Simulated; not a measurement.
## Single-point calculation, with input and output: GaSb

System: GaSb (6 atoms in the cell).
Method: DFT, PBE, plane waves, PAW, no spin polarisation.

Figures and captions count atoms from 1; the log counts them from 0 in places.

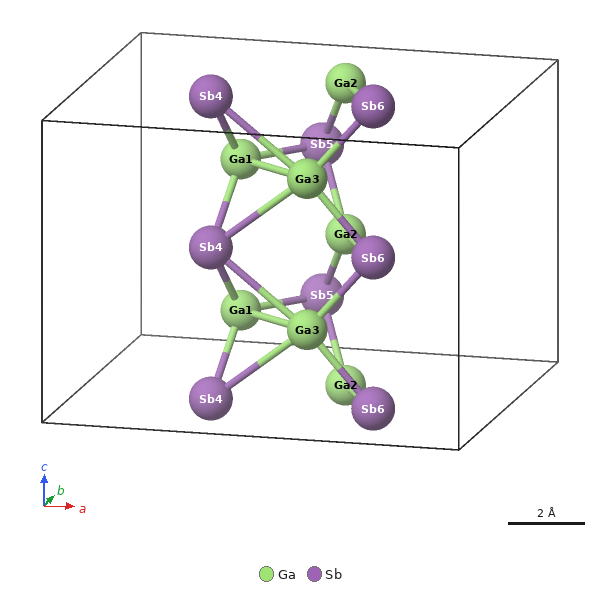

The structure (ball-and-stick view of the 1 × 2 repeat of the cell, with the vacuum cut short, seen slightly off an axis; atoms are numbered from 1 in the order of the input). An atom can appear more than once, as a periodic image.

Input:
```yaml
crystal:
  lattice:
    - [17.8, 0.0, 0.0]
    - [0.0, 10.0, 0.0]
    - [0.0, 0.0, 4.1207165686]
  atoms:
    - { symbol: Ga, position: [0.4042559155, 0.5300506613, 0.5] }
    - { symbol: Ga, position: [0.5539849902, 0.6070807127, 0.0] }
    - { symbol: Ga, position: [0.53119522, 0.368561835, 0.5] }
    - { symbol: Sb, position: [0.3821063914, 0.372693768, 0.0] }
    - { symbol: Sb, position: [0.4971037207, 0.7430408458, 0.5] }
    - { symbol: Sb, position: [0.6313537622, 0.3785721771, 0.0] }
basis:
  ecutwfc: 420
kpoints:
  mp_grid: { grid: [1, 1, 6] }
hamiltonian:
  xc: pbe
scf:
  occupations: { method: gaussian, width: 0.05 }
output:
  forces: true
  eigenvalues: true
  stress: true
```

Run on 4 threads of Arm Neoverse V2, 24 GiB of memory available, shared host.

Run as:
```bash
dft run input.yaml --threads 4 --pin off --max-ram 11264MiB --backend cpu --events-out ev --progress --plain --runs-dir out
```

The program's output:
```
Engine: dft, aarch64-unknown-linux-gnu
Pseudopotentials: kind: paw
Pseudopotential: Ga, paw, valence charge 13, recommended cutoff 420 eV (normal), Ga.paw
Pseudopotential: Sb, paw, valence charge 15, recommended cutoff 420 eV (normal), Sb.paw
Functional definition: PBE
  parameter kappa = 0.804
  parameter beta = 0.06672455060314922
  exchange = pbe_x(kappa = kappa, mu = beta*pi^2/3)
  correlation = pbe_c(beta = beta)
Crystal: 6 atoms, lattice volume = 733.488 Å³
Basis set: ecut = 420 eV, 14299 PW (Γ), exchange–correlation on 240×144×60 points (8 copies of the dense FFT grid, shifted against one another)
Bands: 51, of which v1, the nominal top of the filled ones, is band 42 counted from 1 (41 counted from 0)
Symmetry: 2 space group operations
Space group: Pm (ITA 6), of the structure as read, at distance tolerance 9.0e-5 Å
k-points: 4 of 6
Non-local potential: Ga, projectors of the file, l = 0: 2, l = 1: 2, l = 2: 3, l = 3: 1
Non-local potential: Sb, projectors of the file, l = 0: 2, l = 1: 2, l = 2: 2, l = 3: 2
PAW form: soft (Blöchl's): semilocal exchange-correlation on the pseudo side does not see the compensation charge
PAW one-centre angular grid: Ga, 590 points (default); XC on 64 Gauss nodes
PAW one-centre angular grid: Sb, 590 points (default); XC on 64 Gauss nodes
Initial density: superposition of atomic densities (neutral atoms: chi_scale 0, normalization atom), corrected by the library's trained network
Initial wavefunctions: pseudopotential atomic-orbital guess
Functional: x = pbe(κ = 0.804, μ = 0.2195149727645171), c = pbe(β = 0.06672455060314922)
SCF iter   1: F=—  HF=-30800.723028 eV  |F-HF|=—  |Δ(HF+E_count)|=         —  Δρ=3.11e-3  dr2=3.80e-1  ethr=1.77e-3  ⟨swp⟩=8.2  Hψ=820  notcnv=0  defer=3
preconditioner: auto → LDOS  [insulator: Δε(μ)=0.139 eV  Ē_g=12.886 eV  σ=0.050 eV  W_gap=0.95  n_scr=86 (ndim 8)  ℏωp=10.1 eV  f_vac=0.699  D(μ)=1.10/eV (n_scr^D=2)  ε∞_Penn≈1.6  β→1.0]
SCF iter   2: F=—  HF=-30800.733377 eV  |F-HF|=—  |Δ(HF+E_count)|=   1.03e-2  Δρ=2.91e-3  dr2=4.17e-1  ethr=4.52e-4  ⟨swp⟩=3.0  Hψ=303  notcnv=0  defer=14
SCF iter   3: F=—  HF=-30800.682442 eV  |F-HF|=—  |Δ(HF+E_count)|=   5.09e-2  Δρ=8.52e-4  dr2=4.11e-2  ethr=4.52e-4  ⟨swp⟩=3.0  Hψ=247  notcnv=0  defer=14
SCF iter   4: F=—  HF=-30800.679130 eV  |F-HF|=—  |Δ(HF+E_count)|=   3.31e-3  Δρ=2.61e-4  dr2=2.18e-3  ethr=4.90e-5  ⟨swp⟩=1.5  Hψ=206  notcnv=0  defer=14
SCF iter   5: F=—  HF=-30800.679067 eV  |F-HF|=—  |Δ(HF+E_count)|=   6.30e-5  Δρ=1.44e-4  dr2=4.84e-4  ethr=2.59e-6  ⟨swp⟩=2.8  Hψ=317  notcnv=0  defer=14
SCF iter   6: F=—  HF=-30800.679090 eV  |F-HF|=—  |Δ(HF+E_count)|=   2.31e-5  Δρ=6.47e-5  dr2=1.01e-4  ethr=5.76e-7  ⟨swp⟩=2.2  Hψ=279  notcnv=0  defer=14
SCF iter   7: F=—  HF=-30800.679092 eV  |F-HF|=—  |Δ(HF+E_count)|=   1.97e-6  Δρ=2.97e-5  dr2=2.23e-5  ethr=1.20e-7  ⟨swp⟩=2.0  Hψ=283  notcnv=0  defer=14
SCF iter   8: F=—  HF=-30800.679158 eV  |F-HF|=—  |Δ(HF+E_count)|=   6.62e-5  Δρ=1.02e-5  dr2=3.37e-6  ethr=2.66e-8  ⟨swp⟩=2.0  Hψ=261  notcnv=0  defer=14
SCF iter   9: F=—  HF=-30800.679159 eV  |F-HF|=—  |Δ(HF+E_count)|=   5.74e-7  Δρ=3.98e-6  dr2=2.44e-7  ethr=4.02e-9  ⟨swp⟩=2.0  Hψ=214  notcnv=0  defer=14
SCF iter  10: F=-30800.679159 eV  HF=-30800.679159 eV  |F-HF|=7.59e-8  |Δ(HF+E_count)|=   3.55e-7  Δρ=1.78e-6  dr2=4.49e-8  ethr=1.19e-10  ⟨swp⟩=18.0  Hψ=944  notcnv=0
SCF 1 converged in 10 iterations: F = -30800.679159 eV  dr2 = 4.49e-8
  greatest PAW one-centre occupation: 0.996 electrons in one spin orbital (limit 2), on the Sb atom at site 3 (counted from 0), in its partial waves of l = 2
```

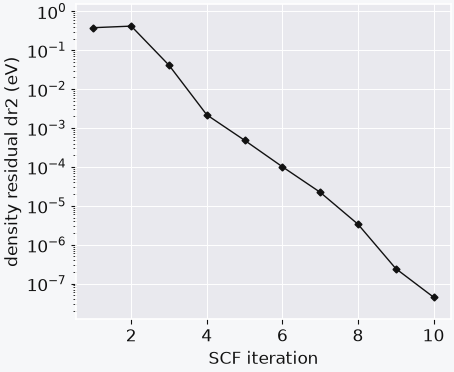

Convergence of the self-consistent field: density residual dr2 against the SCF iteration. The residual falls almost steadily, with no more than small rises.

```
SCF converged after 10 iterations
Free energy (F): -30800.679159 eV
Harris-Foulkes:  -30800.679159 eV  (|F-HF|=7.59e-8)
Internal energy: -30800.669764 eV  (E = F + TS)
E sigma→0 (E₀):  -30800.674462 eV
Entropy (-TS):   -0.009395 eV (-1.566 meV/atom)
Fermi energy:    -1.529192 eV
--- Per-component energies (eV) ---
  E_band       = -1539.459075
  E_kinetic    = 961.820488
  E_local      = -40459.656753  (includes V_loc(G=0)·N_el)
  E_nonlocal   = 2355.271158
  E_hartree    = 19382.973310
  E_xc         = -618.733527
  E_vxc        = -456.642176  (∫ρ·V_xc dr)
  E_paw        = -19686.031258  (= ΣΔE_a)
  E_vpaw       = -2706.217930  (= ΣTr[D̂ρ^β])
  E_aug_tail   = -0.000355  (compensation charges beyond the density's cutoff)
  E_ewald      = 7263.687174
  E_smearing   = -0.009395  (= −TS)
  E_closure    = -0.000000  (closes the sum)
  Σ components = -30800.679159   (vs F -30800.679159, Δ=0.00e0)
--- Forces (eV/Å), atoms counted from 1 ---
  atom   1  Ga     0.00654327    -0.04014501     0.00000000
  atom   2  Ga    -0.00004110    -0.00384991     0.00000000
  atom   3  Ga     0.04902513     0.01665268     0.00000000
  atom   4  Sb    -0.02464921     0.02882918     0.00000000
  atom   5  Sb     0.00124454     0.00127719     0.00000000
  atom   6  Sb    -0.03212757    -0.00274207     0.00000000
  max |Σ_I F_I| component: 2.21e-5 eV/Å
--- Stress (GPa, compression-positive) ---
       -0.001586       0.001519      -0.000000
        0.001519      -0.049223      -0.000000
       -0.000000      -0.000000       0.027687
  P = ⅓ Tr σ = -0.0077 GPa (-0.077 kbar)
--- Band table (eV) ---
  k-point 0: bands = ["-30.2027", "-30.1722", "-30.1349", "-30.0852", "-30.0849", "-30.0730", "-30.0665", "-30.0646", "-30.0524", "-30.0358", "-30.0306", "-30.0072", "-30.0071", "-30.0038", "-29.9996", "-16.6760", "-16.6676", "-16.6419", "-16.6315", "-16.6016", "-16.5742", "-16.5350", "-16.5310", "-16.5078", "-16.4994", "-16.3139", "-16.2793", "-16.2703", "-16.2384", "-16.2284", "-12.2058", "-11.0722", "-10.9276", "-6.7575", "-6.2202", "-5.8300", "-3.0836", "-2.9430", "-2.9091", "-2.7236", "-1.7371", "-1.5269", "-1.1113", "-0.9246", "0.2054", "0.5621", "1.4525", "1.6969", "1.9893", "2.2304", "2.5060"]
  k-point 1: bands = ["-30.2017", "-30.1727", "-30.1349", "-30.0858", "-30.0832", "-30.0735", "-30.0646", "-30.0634", "-30.0530", "-30.0363", "-30.0311", "-30.0070", "-30.0069", "-30.0037", "-29.9992", "-16.6712", "-16.6677", "-16.6386", "-16.6334", "-16.6008", "-16.5746", "-16.5438", "-16.5278", "-16.5142", "-16.4990", "-16.3106", "-16.2793", "-16.2749", "-16.2391", "-16.2272", "-11.9825", "-10.8797", "-10.7433", "-6.8267", "-6.4157", "-5.8366", "-3.9742", "-3.3396", "-3.2468", "-2.9172", "-2.4789", "-2.2867", "-0.7052", "-0.3017", "0.6196", "0.8627", "1.4418", "1.9086", "2.1454", "2.4041", "2.7345"]
  k-point 2: bands = ["-30.1997", "-30.1737", "-30.1348", "-30.0870", "-30.0798", "-30.0745", "-30.0610", "-30.0609", "-30.0540", "-30.0373", "-30.0321", "-30.0069", "-30.0063", "-30.0035", "-29.9984", "-16.6661", "-16.6621", "-16.6387", "-16.6344", "-16.5967", "-16.5732", "-16.5580", "-16.5371", "-16.5192", "-16.4953", "-16.3040", "-16.2875", "-16.2763", "-16.2448", "-16.2202", "-11.3488", "-10.4355", "-10.2890", "-7.7167", "-6.8892", "-6.3165", "-4.1776", "-4.0469", "-3.9502", "-2.9109", "-2.6051", "-2.0905", "-1.3994", "-0.4264", "0.0028", "0.6031", "1.1093", "1.5804", "2.1997", "2.5662", "3.2881"]
  k-point 3: bands = ["-30.1987", "-30.1742", "-30.1348", "-30.0876", "-30.0781", "-30.0751", "-30.0596", "-30.0591", "-30.0546", "-30.0378", "-30.0326", "-30.0068", "-30.0060", "-30.0033", "-29.9980", "-16.6613", "-16.6609", "-16.6415", "-16.6345", "-16.5929", "-16.5693", "-16.5641", "-16.5504", "-16.5168", "-16.4936", "-16.2992", "-16.2947", "-16.2757", "-16.2479", "-16.2162", "-10.5582", "-10.5274", "-9.9566", "-8.2567", "-7.4290", "-6.8663", "-3.9583", "-3.7275", "-3.4655", "-3.3804", "-2.9407", "-2.6349", "-1.5314", "-0.0514", "0.1429", "0.1738", "0.3523", "1.1955", "2.6989", "2.8955", "3.1905"]
```

Summary:

| quantity | value |
| --- | --- |
| outcome | converged |
| electrons treated | 84 |
| free energy | −30800.6792 eV |
| Fermi energy | −1.529 eV |
| gap on the k-point mesh | none (metallic) |
| largest force (length of the vector) | 0.052 eV/Å |
| wall time | 4.5 s (CPU time 14 s) |
| peak memory | 1 GiB |

Notes:

Settings chosen away from the usual ones: kpoints.mp_grid.grid set to [1, 1, 6] (from [1, 1, 12]). These settings are looser than, or depart from, a standard set-up, so the numbers are not reference values for this system.
